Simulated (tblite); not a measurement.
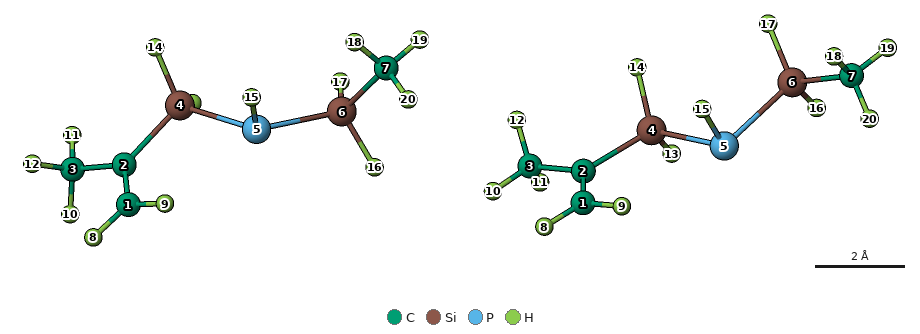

Two geometries of C$_{4}$H$_{13}$PSi$_{2}$, drawn at one scale. One is the start of a relaxation, the other its converged end. A ball-and-stick model, seen from a free direction.

These are results of GFN2-xTB geometry optimisation, gas phase (tblite 0.8.0), not measurements. 

Which geometry has the lower energy?

Answer. The right one is the relaxed one. H17 moves most after the best rigid fit: 1.84 Å. By element the largest moves are H 1.84 Å, Si 0.70 Å, P 0.42 Å, C 0.27 Å. Near-neighbour distances that change, for instance: P5–H15 1.460 → 1.380 Å, P5–Si6 2.168 → 2.235 Å, Si4–P5 2.184 → 2.231 Å, C3–H12 1.133 → 1.089 Å. Among the angles between lasting bonds that change: Si4–P5–Si6 115.3° → 100.8°, Si6–P5–H15 109.7° → 95.6°, Si4–P5–H15 107.3° → 95.8°. Among other motions, groups turn about C2–C3 by about 55°, P5–Si6 by about 55°, Si4–P5 by about 35°. After 274 geometry steps the energy has fallen by 68.6 kJ/mol. Cost: 13 s on 1 thread of Intel(R) Xeon(R) Processor @ 2.50GHz (shared host).
